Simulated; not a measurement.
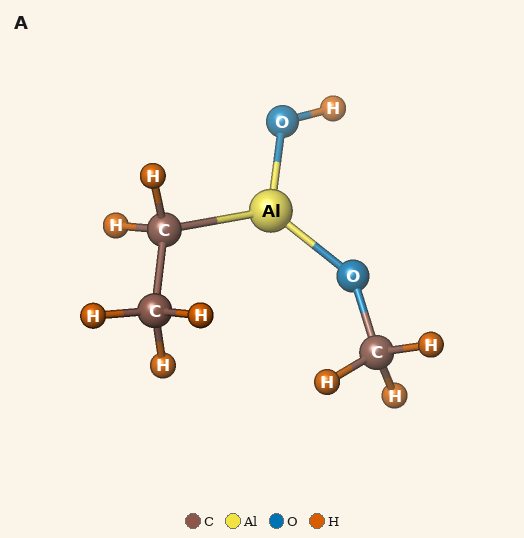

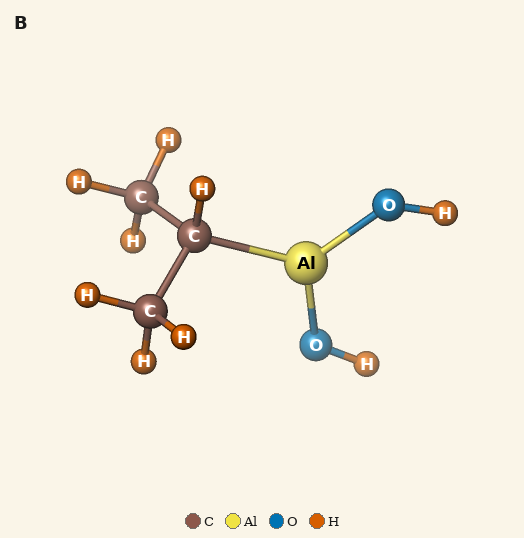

Distant atoms are faded towards the background colour. The computed structure is the end point of a PBE0-D4/def2-TZVP optimisation.

Are A and B the same structure? If not, how do they differ?

Answer. No. They are constitutional isomers of C3H9AlO2: A is C[CH2][Al]([OH])[O]C, B is C[CH](C)[Al]([OH])[OH]

Run times: of two timed runs behind this (PBE0-D4/def2-TZVP relaxation), the shorter needed 26 s of wall time and the longer 36 s, on 2 to 4 threads of AMD EPYC 7R13 or Intel Xeon 6975P-C, plus one NVIDIA H100 GPU for one of the runs. Shared hosts and GPUs; development build.
